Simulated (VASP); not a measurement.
# Au: density of states

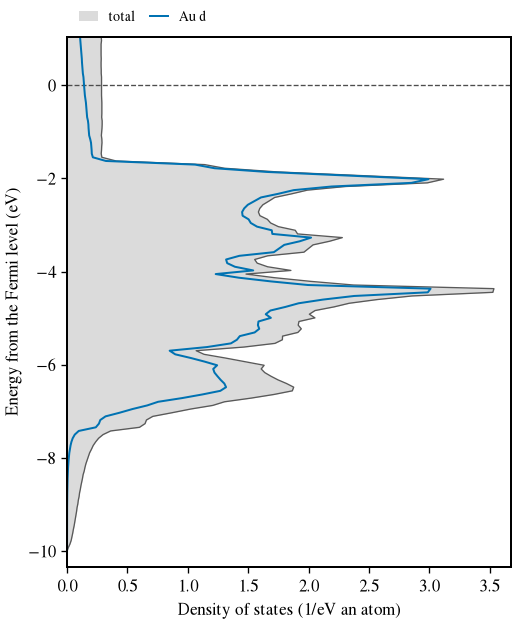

Au in the cubic space group Fm3̄m, with a = 4.082 Å. Calculated in VASP with the PBEsol functional (a plane-wave cutoff of 450 eV and 32 × 32 × 32 k-points). The cell was relaxed with PBEsol. Zero is the Fermi level.

The density of states at the Fermi level is 0.28 per eV and atom. From about −9.8 eV up to zero the filled states follow one another without a break and hold 11 electrons an atom; taken together they are mostly Au d (about 80 %). Shares are parts of the total, and like the curves by orbital they count only what lies inside spheres round the atoms. The run leaves out spin–orbit coupling, which for Au splits and shifts bands noticeably.

Cost of the run (VASP, SCF and DOS, PBEsol, Au, 1 atom, k-mesh 32×32×32, cutoff 450 eV): 61 s of wall time on 2 MPI ranks of AMD EPYC 7R13 (Zen 3), shared host.
